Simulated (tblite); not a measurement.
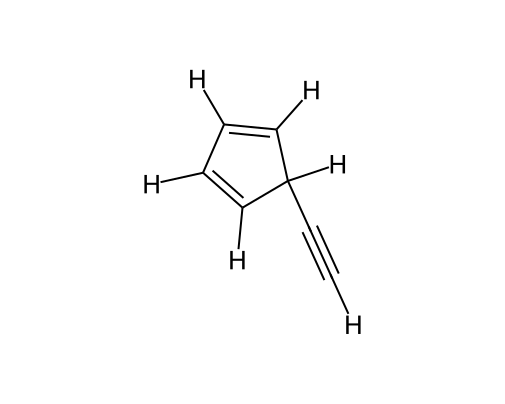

The picture comes from a calculation with tblite.

A structural formula.

Write the SMILES.

Answer. C#CC1C=CC=C1

Give the formula, hydrogens included.

Answer. C7H6.

An optimisation with GFN2-xTB gave a structure of which point group?

Answer. Cs.

Timing: the GFN2-xTB harmonic vibrations run behind this (13 atoms in its input) took 0.23 s of wall time on one thread of Arm Neoverse V2, with a peak memory of 0.18 GiB. The host was shared with other jobs, which can slow a run.
